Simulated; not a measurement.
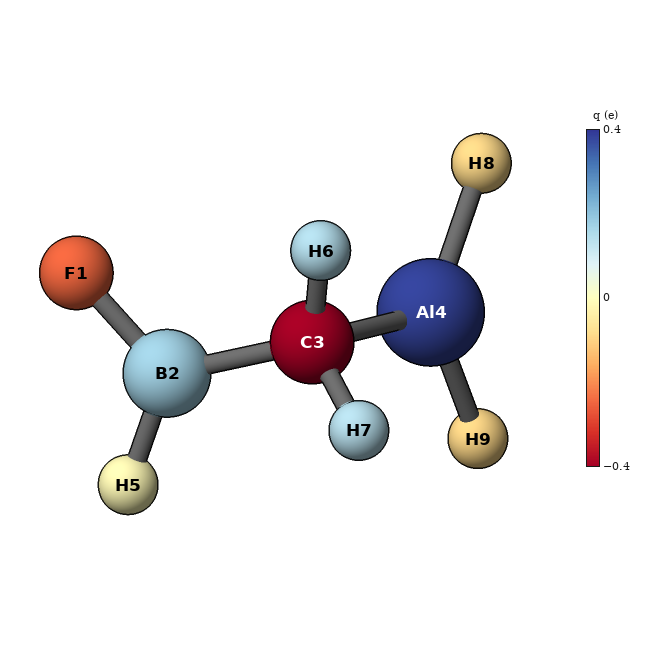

Atoms are coloured by their Mulliken charges. The geometry was computed by an optimisation with PBE0-D4/def2-TZVP. No frequency run is at hand to confirm it as a minimum. Method: RKS PBE0-D4/def2-TZVP.

Q: Which atom carries the highest charge (most positive or least negative)?

A: Al4 (0.38 e).

Q: And the lowest?

A: C3 (−0.39 e).

List the Mulliken charges.

| atom | value (e) |
| --- | --- |
| F1 | −0.25 |
| B2 | 0.17 |
| C3 | −0.39 |
| Al4 | 0.38 |
| H5 | −0.01 |
| H6 | 0.15 |
| H7 | 0.14 |
| H8 | −0.09 |
| H9 | −0.09 |

Mulliken values depend strongly on the basis set and can even reverse the polarity of a bond.

Run time: the PBE0-D4/def2-TZVP run behind this (9 atoms in its input) needed 41 s (wall time) on 2 threads of Arm Neoverse V2. The host was shared with other jobs. The program was a development build.
